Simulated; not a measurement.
HfZrTe4: single-point calculation

The run: single-point calculation of HfZrTe4 (P2/m, 6 atoms in the cell). Method and program: DFT, PBE, plane waves, PAW, no spin polarisation.

The structure was made by a generator, so it may or may not be a known phase.

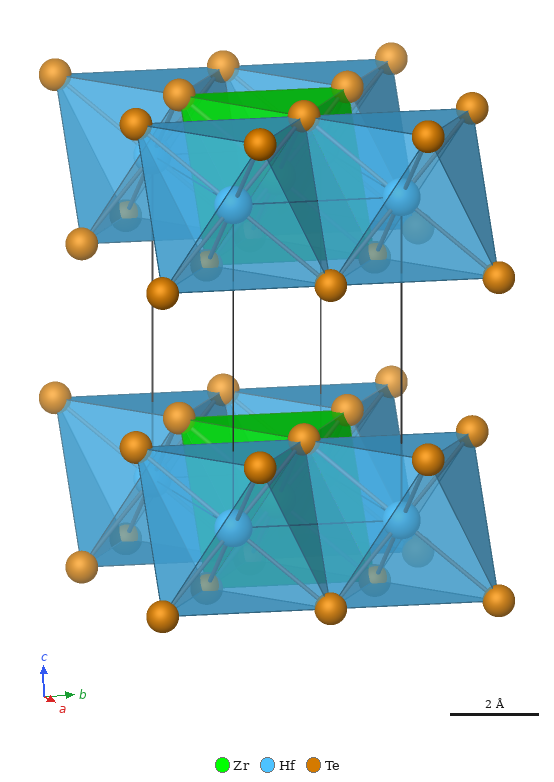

Fig. 1: The structure (polyhedral view of the cell of the calculation, seen slightly off an axis; polyhedra are completed across the faces of the cell). An atom can appear more than once, as a periodic image.

## Summary

```tsv
quantity	value
outcome	converged
space group (tolerance 0.01 Å)	P2/m (10)
electrons treated	102
free energy	−47830.1793 eV
Fermi energy	8.629 eV
gap on the k-point mesh	none (metallic)
pressure	−0.22 GPa
largest force (length of the vector)	0.010 eV/Å
hardware	4 threads of Arm Neoverse V2, 24 GiB of memory available, shared host
wall time	18 s (CPU time 69 s)
peak memory	1.4 GiB
```

## Remarks

Settings chosen away from the usual ones: basis.xc_grid set to 3. Spin–orbit coupling is left out, which matters for Hf.

## Input
```yaml
crystal:
  lattice:
    - [6.9181225283, 0.0, -0.0007083966]
    - [0.0, 3.9897781375, 0.0]
    - [-0.00084913, 0.0, 7.5013619577]
  atoms:
    - { symbol: Zr, position: [0.5, 0.5, 0.0] }
    - { symbol: Hf, position: [0.0, 0.0, 0.0] }
    - { symbol: Te, position: [0.164754866, 0.5, 0.7634640317] }
    - { symbol: Te, position: [0.6690215118, 0.0, 0.7625001417] }
    - { symbol: Te, position: [0.835245134, 0.5, 0.2365359683] }
    - { symbol: Te, position: [0.3309784882, 0.0, 0.2374998583] }
basis:
  ecutwfc: 420
  xc_grid: 3
kpoints:
  mp_grid: { grid: [6, 10, 6] }
hamiltonian:
  xc: pbe
scf:
  occupations: { method: gaussian, width: 0.1 }
output:
  forces: true
  eigenvalues: true
  stress: true
```

Run as:
```bash
dft run input.yaml --threads 4 --pin off --max-ram 8192MiB --backend cpu --events-out ev --progress --plain --runs-dir out
```

## What the program printed
```
Engine: dft, aarch64-unknown-linux-gnu
Pseudopotentials: kind: paw
Pseudopotential: Zr, paw, valence charge 12, recommended cutoff 420 eV (normal), Zr.paw
Pseudopotential: Hf, paw, valence charge 26, recommended cutoff 420 eV (normal), Hf.paw
Pseudopotential: Te, paw, valence charge 16, recommended cutoff 420 eV (normal), Te.paw
Functional definition: PBE
  parameter kappa = 0.804
  parameter beta = 0.06672455060314922
  exchange = pbe_x(kappa = kappa, mu = beta*pi^2/3)
  correlation = pbe_c(beta = beta)
Crystal: 6 atoms, lattice volume = 207.051 Å³
Basis set: ecut = 420 eV, 4087 PW (Γ), exchange–correlation on 144×81×162 points (27 copies of the dense FFT grid, shifted against one another)
Bands: 62, of which v1, the nominal top of the filled ones, is band 51 counted from 1 (50 counted from 0)
Symmetry: 4 space group operations
Space group: P2/m (ITA 10), of the structure as read, at distance tolerance 5.9e-5 Å
k-points: 120 of 360
Non-local potential: Zr, projectors of the file, l = 0: 3, l = 1: 2, l = 2: 2, l = 3: 2
Non-local potential: Hf, projectors of the file, l = 0: 3, l = 1: 2, l = 2: 2, l = 3: 3
Non-local potential: Te, projectors of the file, l = 0: 2, l = 1: 2, l = 2: 2, l = 3: 2
PAW form: soft (Blöchl's): semilocal exchange-correlation on the pseudo side does not see the compensation charge
PAW one-centre angular grid: Zr, 590 points (default); XC on 64 Gauss nodes
PAW one-centre angular grid: Hf, 590 points (default); XC on 64 Gauss nodes
PAW one-centre angular grid: Te, 590 points (default); XC on 64 Gauss nodes
Initial density: superposition of atomic densities (neutral atoms: chi_scale 0, normalization atom), corrected by the library's trained network
Initial wavefunctions: pseudopotential atomic-orbital guess
Functional: x = pbe(κ = 0.804, μ = 0.2195149727645171), c = pbe(β = 0.06672455060314922)
SCF iter   1: F=—  HF=-47830.177417 eV  |F-HF|=—  |Δ(HF+E_count)|=         —  Δρ=1.41e-3  dr2=3.41e-3  ethr=1.77e-3  ⟨swp⟩=6.7  Hψ=27361  notcnv=0  defer=2
preconditioner: auto → LDOS  [metal: Δε(μ)=0.003 eV  Ē_g=9.658 eV  σ=0.100 eV  W_gap=0.02  n_scr=46 (ndim 8)  ℏωp=17.5 eV  f_vac=0.146  D(μ)=1.54/eV (n_scr^D=4)  β→1.0]
SCF iter   2: F=—  HF=-47830.179821 eV  |F-HF|=—  |Δ(HF+E_count)|=   2.40e-3  Δρ=6.39e-4  dr2=4.00e-3  ethr=3.34e-6  ⟨swp⟩=3.0  Hψ=15513  notcnv=0  defer=8
SCF iter   3: F=—  HF=-47830.179480 eV  |F-HF|=—  |Δ(HF+E_count)|=   3.41e-4  Δρ=4.21e-4  dr2=1.97e-3  ethr=3.34e-6  ⟨swp⟩=2.0  Hψ=12855  notcnv=0  defer=8
SCF iter   4: F=—  HF=-47830.179211 eV  |F-HF|=—  |Δ(HF+E_count)|=   2.69e-4  Δρ=1.61e-4  dr2=2.78e-4  ethr=1.93e-6  ⟨swp⟩=2.0  Hψ=8213  notcnv=0  defer=8
SCF iter   5: F=—  HF=-47830.179161 eV  |F-HF|=—  |Δ(HF+E_count)|=   4.96e-5  Δρ=4.14e-5  dr2=1.98e-5  ethr=2.72e-7  ⟨swp⟩=2.0  Hψ=8389  notcnv=0  defer=8
SCF iter   6: F=—  HF=-47830.179305 eV  |F-HF|=—  |Δ(HF+E_count)|=   1.43e-4  Δρ=7.67e-6  dr2=4.45e-7  ethr=1.94e-8  ⟨swp⟩=2.0  Hψ=8400  notcnv=0  defer=8
SCF iter   7: F=-47830.179305 eV  HF=-47830.179305 eV  |F-HF|=2.99e-9  |Δ(HF+E_count)|=   1.16e-8  Δρ=1.74e-6  dr2=7.60e-9  ethr=9.80e-11  ⟨swp⟩=10.6  Hψ=32918  notcnv=0
SCF 1 converged in 7 iterations: F = -47830.179305 eV  dr2 = 7.60e-9
  greatest PAW one-centre occupation: 0.998 electrons in one spin orbital (limit 2), on the Hf atom at site 1 (counted from 0), in its partial waves of l = 0
SCF converged after 7 iterations
Free energy (F): -47830.179305 eV
Harris-Foulkes:  -47830.179305 eV  (|F-HF|=2.99e-9)
Internal energy: -47830.171712 eV  (E = F + TS)
E sigma→0 (E₀):  -47830.175508 eV
Entropy (-TS):   -0.007592 eV (-1.265 meV/atom)
Fermi energy:    8.629053 eV
--- Per-component energies (eV) ---
  E_band       = -1477.383029
  E_kinetic    = 1472.212780
  E_local      = -15799.461592  (includes V_loc(G=0)·N_el)
  E_nonlocal   = -2405.416718
  E_hartree    = 8151.014149
  E_xc         = -956.966206
  E_vxc        = -871.118039  (∫ρ·V_xc dr)
  E_paw        = -28530.474935  (= ΣΔE_a)
  E_vpaw       = -175.633231  (= ΣTr[D̂ρ^β])
  E_aug_tail   = -0.000718  (compensation charges beyond the density's cutoff)
  E_ewald      = -9761.078472
  E_smearing   = -0.007592  (= −TS)
  E_closure    = -0.000000  (closes the sum)
  Σ components = -47830.179305   (vs F -47830.179305, Δ=0.00e0)
--- Forces (eV/Å), atoms counted from 1 ---
  atom   1  Zr     0.00000000     0.00000000    -0.00000000
  atom   2  Hf     0.00000000     0.00000000     0.00000000
  atom   3  Te     0.00010806     0.00000000    -0.00877726
  atom   4  Te    -0.00013501     0.00000000    -0.00964730
  atom   5  Te    -0.00010806    -0.00000000     0.00877726
  atom   6  Te     0.00013501    -0.00000000     0.00964730
  max |Σ_I F_I| component: 1.73e-18 eV/Å
--- Stress (GPa, compression-positive) ---
       -0.231242       0.000000      -0.000462
        0.000000      -0.254845       0.000000
       -0.000462       0.000000      -0.159619
  P = ⅓ Tr σ = -0.2152 GPa (-2.152 kbar)
--- Band table (eV; the first three rows and the last of 120) ---
  k-point 0: bands = ["-54.2889", "-41.1176", "-27.6783", "-27.6762", "-27.6752", "-27.6740", "-27.6737", "-27.6721", "-27.6716", "-27.6701", "-27.6568", "-27.6566", "-27.6564", "-27.6561", "-27.6549", "-27.6545", "-27.6543", "-27.6537", "-27.6449", "-27.6442", "-27.6421", "-27.6415", "-22.9202", "-22.8985", "-22.8815", "-19.1419", "-19.1062", "-19.0956", "-4.2802", "-4.2672", "-4.2576", "-4.2500", "-4.2490", "-4.2479", "-4.2431", "-3.1445", "-2.1231", "-1.9388", "-1.7408", "3.8512", "4.1865", "5.2525", "6.1064", "6.5051", "6.5803", "6.5880", "6.5987", "7.5921", "8.0508", "8.6889", "9.0016", "9.0096", "9.3663", "9.4145", "9.4394", "10.7933", "11.0443", "11.9933", "12.4182", "12.4767", "12.8389", "12.9136"]
  k-point 1: bands = ["-54.2889", "-41.1176", "-27.6783", "-27.6762", "-27.6752", "-27.6740", "-27.6737", "-27.6720", "-27.6716", "-27.6702", "-27.6568", "-27.6566", "-27.6564", "-27.6560", "-27.6549", "-27.6545", "-27.6543", "-27.6537", "-27.6449", "-27.6442", "-27.6421", "-27.6415", "-22.9202", "-22.8985", "-22.8815", "-19.1419", "-19.1062", "-19.0956", "-4.2803", "-4.2672", "-4.2577", "-4.2500", "-4.2490", "-4.2479", "-4.2431", "-3.1227", "-2.1599", "-1.9497", "-1.7277", "3.8740", "4.2817", "5.1768", "6.0935", "6.4892", "6.5917", "6.6022", "6.7448", "7.6223", "7.6608", "8.6603", "8.9856", "8.9934", "9.4132", "9.4316", "9.5483", "10.7931", "11.0600", "12.0471", "12.4344", "12.5041", "12.8512", "13.0742"]
  k-point 2: bands = ["-54.2889", "-41.1176", "-27.6784", "-27.6763", "-27.6752", "-27.6741", "-27.6736", "-27.6720", "-27.6715", "-27.6702", "-27.6567", "-27.6567", "-27.6564", "-27.6560", "-27.6549", "-27.6545", "-27.6543", "-27.6538", "-27.6448", "-27.6443", "-27.6420", "-27.6416", "-22.9202", "-22.8985", "-22.8815", "-19.1419", "-19.1062", "-19.0956", "-4.2803", "-4.2672", "-4.2577", "-4.2500", "-4.2490", "-4.2479", "-4.2431", "-3.0741", "-2.2379", "-1.9684", "-1.7047", "3.8900", "4.5538", "5.0521", "6.0908", "6.4594", "6.5993", "6.6096", "7.0041", "7.0443", "7.6815", "8.5802", "8.9540", "8.9617", "9.4106", "9.4287", "9.7338", "10.7928", "11.0818", "12.2274", "12.4313", "12.5546", "12.7770", "13.1162"]
  k-point 119: bands = ["-54.2883", "-41.1150", "-27.6780", "-27.6751", "-27.6740", "-27.6740", "-27.6727", "-27.6714", "-27.6699", "-27.6684", "-27.6580", "-27.6568", "-27.6564", "-27.6560", "-27.6556", "-27.6554", "-27.6538", "-27.6534", "-27.6427", "-27.6423", "-27.6417", "-27.6414", "-22.9447", "-22.9136", "-22.8721", "-19.1652", "-19.1348", "-19.0910", "-4.2766", "-4.2716", "-4.2536", "-4.2516", "-4.2503", "-4.2473", "-4.2428", "-1.9884", "-1.9680", "-1.7070", "-1.6773", "3.7345", "4.0868", "4.9760", "5.0178", "6.0748", "6.1109", "6.4276", "6.4451", "7.1875", "7.2065", "7.6858", "7.7316", "8.5108", "8.5513", "10.6234", "10.8271", "11.0758", "11.0767", "12.2902", "12.3653", "12.5796", "12.6525", "12.6567"]
```
